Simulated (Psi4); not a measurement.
# Si$_{2}$H$_{2}$Br$_{2}$: interaction calculation (part 1 of 2)

Si$_{2}$H$_{2}$Br$_{2}$, SMILES [SiH]Br.[SiH]Br, computed with SAPT0/jun-cc-pV(D+d)Z, RHF (Psi4 1.11).

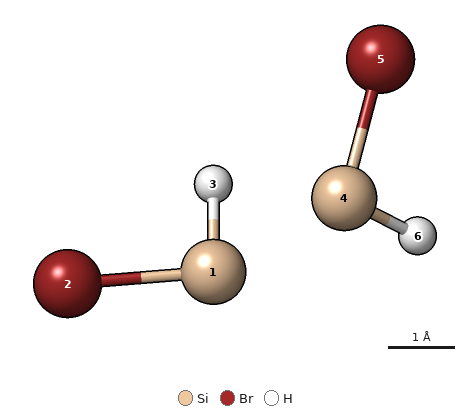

*The input geometry (ball-and-stick view, seen at a tilt; atoms are numbered from 1 in the order of the input).*

Input (br2h2si2.py):
```python
import psi4

psi4.set_memory(1600000000)
psi4.set_num_threads(1)
psi4.core.set_output_file('psi4.out', False)

molecule = psi4.geometry("""
0 1
Si    -0.621070     0.543530    -0.291670
Br     1.344530     0.423130     0.785830
H     -0.723470    -0.966670    -0.494170
--
0 1
Si    -4.358560     1.348070     2.235540
Br    -5.301610    -0.688920     2.215100
H     -4.777540     1.673080     0.803400
symmetry c1
no_reorient
no_com
""")

options = {'basis': 'jun-cc-pV(D+d)Z', 'reference': 'rhf', 'scf_type': 'df', 'df_basis_scf': 'def2-universal-jkfit'}
psi4.set_options(options)

energy_value, wavefunction = psi4.energy('sapt0', return_wfn=True)
print(f'sapt0 energy: {energy_value:.10f} Eh')
for k, v in sorted(psi4.core.scalar_variables().items()):
    print(f'{k:45s} {v:18.10f}')
```

Machine: 1 thread of Intel Xeon @ 2.60GHz (Ice Lake), 24 GiB of memory available, shared host.

Run as:
```bash
python br2h2si2.py
```

What the program printed:
```
=> Loading Basis Set <=

    Name: JUN-CC-PV(D+D)Z
    Role: ORBITAL
    Keyword: BASIS

   => Loading Basis Set <=

    Name: JUN-CC-PV(D+D)Z
    Role: ORBITAL
    Keyword: BASIS

  //>>>>>>>>>>>>>>>>>>>>>>>>>>>>>>>>>>>//
  //              Dimer HF             //
  //<<<<<<<<<<<<<<<<<<<<<<<<<<<<<<<<<<<//

   => Loading Basis Set <=

    Name: JUN-CC-PV(D+D)Z
    Role: ORBITAL
    Keyword: BASIS

         ---------------------------------------------------------
                                   SCF
                              RHF Reference
                        1 Threads,   1525 MiB Core
         ---------------------------------------------------------

  ==> Geometry <==

    Molecular point group: c1
    Full point group: C1

    Geometry (in Angstrom), charge = 0, multiplicity = 1:

       Center              X                  Y                   Z               Mass
    ------------   -----------------  -----------------  -----------------  -----------------
         SI          -0.621070000000     0.543530000000    -0.291670000000    27.976926534650
         BR           1.344530000000     0.423130000000     0.785830000000    78.918337600000
         H           -0.723470000000    -0.966670000000    -0.494170000000     1.007825032230
         SI          -4.358560000000     1.348070000000     2.235540000000    27.976926534650
         BR          -5.301610000000    -0.688920000000     2.215100000000    78.918337600000
         H           -4.777540000000     1.673080000000     0.803400000000     1.007825032230

  Running in c1 symmetry.

  Rotational constants: A =      0.06960  B =      0.00488  C =      0.00475 [cm^-1]
  Rotational constants: A =   2086.44526  B =    146.38327  C =    142.53596 [MHz]
  Nuclear repulsion =  471.451882597870679

  Charge       = 0
  Multiplicity = 1
  Electrons    = 100
  Nalpha       = 50
  Nbeta        = 50

  ==> Algorithm <==

  SCF Algorithm Type is DF.
  DIIS enabled.
  MOM disabled.
  Fractional occupation disabled.
  Guess Type is SAD.
  Energy threshold   = 1.00e-08
  Density threshold  = 1.00e-08
  Integral threshold = 1.00e-12

  ==> Primary Basis <==

  Basis Set: JUN-CC-PV(D+D)Z
    Blend: JUN-CC-PV(D+D)Z
    Number of shells: 54
    Number of basis functions: 126
    Number of Cartesian functions: 134
    Spherical Harmonics?: true
    Max angular momentum: 2

   => Loading Basis Set <=

    Name: DEF2-UNIVERSAL-JKFIT
    Role: JKFIT
    Keyword: DF_BASIS_SCF

  ==> Integral Setup <==

  DFHelper Memory: AOs need 0.094 GiB; user supplied 1.118 GiB.
  SCF_SUBTYPE=INCORE selected. In-core MEM_DF algorithm will be used.
  Using in-core AOs.

  ==> MemDFJK: Density-Fitted J/K Matrices <==

    J tasked:                   Yes
    K tasked:                   Yes
    wK tasked:                   No
    Memory [MiB]:              1144
    Algorithm:                 Core
    Schwarz Cutoff:           1E-12
    Mask sparsity (%):      13.2905
    Fitting Condition:        1E-10

   => Auxiliary Basis Set <=

  Basis Set: DEF2-UNIVERSAL-JKFIT
    Blend: DEF2-UNIVERSAL-JKFIT
    Number of shells: 208
    Number of basis functions: 824
    Number of Cartesian functions: 1092
    Spherical Harmonics?: true
    Max angular momentum: 5

  Minimum eigenvalue in the overlap matrix is 6.6507313201E-03.
  Reciprocal condition number of the overlap matrix is 1.3180585706E-03.
    Using symmetric orthogonalization.

  ==> Pre-Iterations <==

  SCF Guess: Superposition of Atomic Densities via on-the-fly atomic UHF (no occupation information).

   -------------------------
    Irrep   Nso     Nmo
   -------------------------
     A        126     126
   -------------------------
    Total     126     126
   -------------------------

  ==> Iterations <==

                           Total Energy        Delta E     RMS |[F,P]|

   @DF-RHF iter SAD: -5719.59952138893641   -5.71960e+03   0.00000e+00
   @DF-RHF iter   1: -5723.58959130219773   -3.99007e+00   5.70415e-03 DIIS/ADIIS
   @DF-RHF iter   2: -5723.76063973964665   -1.71048e-01   2.13433e-03 DIIS/ADIIS
   @DF-RHF iter   3: -5723.79583694270332   -3.51972e-02   2.24352e-04 DIIS/ADIIS
   @DF-RHF iter   4: -5723.79668112730451   -8.44185e-04   5.76744e-05 DIIS
   @DF-RHF iter   5: -5723.79679413804206   -1.13011e-04   1.72365e-05 DIIS
   @DF-RHF iter   6: -5723.79680413606275   -9.99802e-06   6.33119e-06 DIIS
   @DF-RHF iter   7: -5723.79680628335609   -2.14729e-06   1.85632e-06 DIIS
   @DF-RHF iter   8: -5723.79680647203259   -1.88676e-07   4.36720e-07 DIIS
   @DF-RHF iter   9: -5723.79680648320209   -1.11695e-08   2.12697e-07 DIIS
   @DF-RHF iter  10: -5723.79680648611338   -2.91129e-09   9.13611e-08 DIIS
   @DF-RHF iter  11: -5723.79680648683097   -7.17591e-10   2.61309e-08 DIIS
   @DF-RHF iter  12: -5723.79680648687463   -4.36557e-11   7.34359e-09 DIIS
  Energy and wave function converged.

  ==> Post-Iterations <==

    Orbital Energies [Eh]
    ---------------------

    Doubly Occupied:

       1A   -490.077713     2A   -490.076971     3A    -68.856278
       4A    -68.853874     5A    -65.214349     6A    -65.213632
       7A    -58.570710     8A    -58.570345     9A    -58.569985
      10A    -58.569965    11A    -58.569633    12A    -58.569252
      13A     -9.862258    14A     -9.861573    15A     -7.472758
      16A     -7.472037    17A     -7.469040    18A     -7.468390
      19A     -7.467030    20A     -7.466365    21A     -6.197260
      22A     -6.194900    23A     -4.299645    24A     -4.299053
      25A     -4.297180    26A     -4.296763    27A     -4.296638
      28A     -4.294326    29A     -3.208827    30A     -3.208098
      31A     -3.207378    32A     -3.206676    33A     -3.205022
      34A     -3.204308    35A     -3.201168    36A     -3.200929
      37A     -3.200539    38A     -3.200295    39A     -1.023905
      40A     -1.023461    41A     -0.673111    42A     -0.670309
      43A     -0.496585    44A     -0.495783    45A     -0.441643
      46A     -0.440332    47A     -0.439573    48A     -0.438504
      49A     -0.354805    50A     -0.350783

    Virtual:

      51A     -0.023377    52A      0.006551    53A      0.044044
      54A      0.048668    55A      0.060020    56A      0.064845
      57A      0.075522    58A      0.080742    59A      0.095812
      60A      0.116741    61A      0.119038    62A      0.123850
      63A      0.137936    64A      0.140297    65A      0.148329
      66A      0.153578    67A      0.157329    68A      0.167734
      69A      0.201836    70A      0.224666    71A      0.258043
      72A      0.269611    73A      0.437166    74A      0.449215
      75A      0.452767    76A      0.461274    77A      0.468424
      78A      0.469133    79A      0.477831    80A      0.482882
      81A      0.493664    82A      0.496397    83A      0.517557
      84A      0.547318    85A      0.556499    86A      0.610781
      87A      0.614635    88A      0.633958    89A      0.689979
      90A      0.715507    91A      0.758575    92A      0.764528
      93A      0.772402    94A      0.773312    95A      0.840639
      96A      0.844461    97A      0.848684    98A      0.851995
      99A      0.877264   100A      0.892788   101A      0.929021
     102A      0.931661   103A      0.945110   104A      0.957693
     105A      1.016473   106A      1.039312   107A      1.083345
     108A      1.089668   109A      1.312745   110A      1.318728
     111A      1.652661   112A      1.663976   113A      1.702411
     114A      1.709263   115A      2.148913   116A      2.152990
     117A      3.242673   118A      3.245335   119A      3.250078
     120A      3.254042   121A      3.279396   122A      3.285274
     123A      3.306228   124A      3.310543   125A      3.397518
     126A      3.399750

    Final Occupation by Irrep:
              A
    DOCC [    50 ]
    NA   [    50 ]
    NB   [    50 ]

  @DF-RHF Final Energy: -5723.79680648687463

   => Energetics <=

    Nuclear Repulsion Energy =            471.4518825978706786
    One-Electron Energy =               -8907.8574733271234436
    Two-Electron Energy =                2712.6087842423785332
    Total Energy =                      -5723.7968064868746296

Computation Completed

Properties will be evaluated at   0.000000,   0.000000,   0.000000 [a0]

Properties computed using the SCF density matrix

 Multipole Moments:

 ------------------------------------------------------------------------------------
     Multipole            Electronic (a.u.)      Nuclear  (a.u.)        Total (a.u.)
 ------------------------------------------------------------------------------------

 L = 1.  Multiply by 2.5417464519 to convert [e a0] to [Debye]
 Dipole X            :        403.5796751         -403.8602300           -0.2805548
 Dipole Y            :        -33.3438307           33.7999438            0.4561131
 Dipole Z            :       -250.9611202          250.4944607           -0.4666595
 Magnitude           :                                                    0.7102966

 ------------------------------------------------------------------------------------

	total time  =          5 seconds =       0.08 minutes

  //>>>>>>>>>>>>>>>>>>>>>>>>>>>>>>>>>>>//
  //            Monomer A HF           //
  //<<<<<<<<<<<<<<<<<<<<<<<<<<<<<<<<<<<//

  ==> Geometry <==

    Molecular point group: c1
    Full point group: C1

    Geometry (in Angstrom), charge = 0, multiplicity = 1:

       Center              X                  Y                   Z               Mass
    ------------   -----------------  -----------------  -----------------  -----------------
         SI          -0.621070000000     0.543530000000    -0.291670000000    27.976926534650
         BR           1.344530000000     0.423130000000     0.785830000000    78.918337600000
         H           -0.723470000000    -0.966670000000    -0.494170000000     1.007825032230
      Gh(SI)         -4.358560000000     1.348070000000     2.235540000000    27.976926534650
      Gh(BR)         -5.301610000000    -0.688920000000     2.215100000000    78.918337600000
      Gh(H)          -4.777540000000     1.673080000000     0.803400000000     1.007825032230

  Running in c1 symmetry.

  Rotational constants: A =      0.06960  B =      0.00488  C =      0.00475 [cm^-1]
  Rotational constants: A =   2086.44526  B =    146.38327  C =    142.53596 [MHz]
  Nuclear repulsion =  126.973584171130412

  Charge       = 0
  Multiplicity = 1
  Electrons    = 50
  Nalpha       = 25
  Nbeta        = 25

  ==> Iterations <==

                           Total Energy        Delta E     RMS |[F,P]|

   @DF-RHF iter SAD: -2859.79322681919939   -2.85979e+03   0.00000e+00
   @DF-RHF iter   1: -2861.79737860544128   -2.00415e+00   4.02757e-03 DIIS/ADIIS
   @DF-RHF iter   2: -2861.88177992045848   -8.44013e-02   1.48929e-03 DIIS/ADIIS
   @DF-RHF iter   3: -2861.89852949631631   -1.67496e-02   1.43580e-04 DIIS/ADIIS
   @DF-RHF iter   4: -2861.89887020996639   -3.40714e-04   3.75491e-05 DIIS
   @DF-RHF iter   5: -2861.89891750183369   -4.72919e-05   1.16227e-05 DIIS
   @DF-RHF iter   6: -2861.89892202464171   -4.52281e-06   4.22676e-06 DIIS
   @DF-RHF iter   7: -2861.89892292942659   -9.04785e-07   1.06916e-06 DIIS
   @DF-RHF iter   8: -2861.89892298218774   -5.27612e-08   1.46822e-07 DIIS
   @DF-RHF iter   9: -2861.89892298302357   -8.35826e-10   3.13241e-08 DIIS
   @DF-RHF iter  10: -2861.89892298305767   -3.41061e-11   7.14650e-09 DIIS
  Energy and wave function converged.

  ==> Post-Iterations <==

    Final Occupation by Irrep:
              A
    DOCC [    25 ]
    NA   [    25 ]
    NB   [    25 ]

  @DF-RHF Final Energy: -2861.89892298305767

   => Energetics <=

    Nuclear Repulsion Energy =            126.9735841711304118
    One-Electron Energy =               -4236.6431091557451509
    Two-Electron Energy =                1247.7706020015564263
    Total Energy =                      -2861.8989229830576733

Computation Completed

Properties will be evaluated at   0.000000,   0.000000,   0.000000 [a0]

Properties computed using the SCF density matrix

 Multipole Moments:

 ------------------------------------------------------------------------------------
     Multipole            Electronic (a.u.)      Nuclear  (a.u.)        Total (a.u.)
 ------------------------------------------------------------------------------------

 L = 1.  Multiply by 2.5417464519 to convert [e a0] to [Debye]
 Dipole X            :        -71.6595157           71.1294803           -0.5300354
 Dipole Y            :        -40.6578009           40.5389718           -0.1188292
 Dipole Z            :        -43.6339044           43.3248060           -0.3090984
 Magnitude           :                                                    0.6249797

 ------------------------------------------------------------------------------------

	total time  =          5 seconds =       0.08 minutes

  //>>>>>>>>>>>>>>>>>>>>>>>>>>>>>>>>>>>//
  //            Monomer B HF           //
  //<<<<<<<<<<<<<<<<<<<<<<<<<<<<<<<<<<<//

  ==> Geometry <==

    Molecular point group: c1
    Full point group: C1

    Geometry (in Angstrom), charge = 0, multiplicity = 1:
```

Time and hardware: the Psi4 run behind this (6 atoms in its input) took 25 s (wall time) on one thread of Intel Xeon at 2.6 GHz (Ice Lake). The machine was shared with other jobs, which can slow a run.
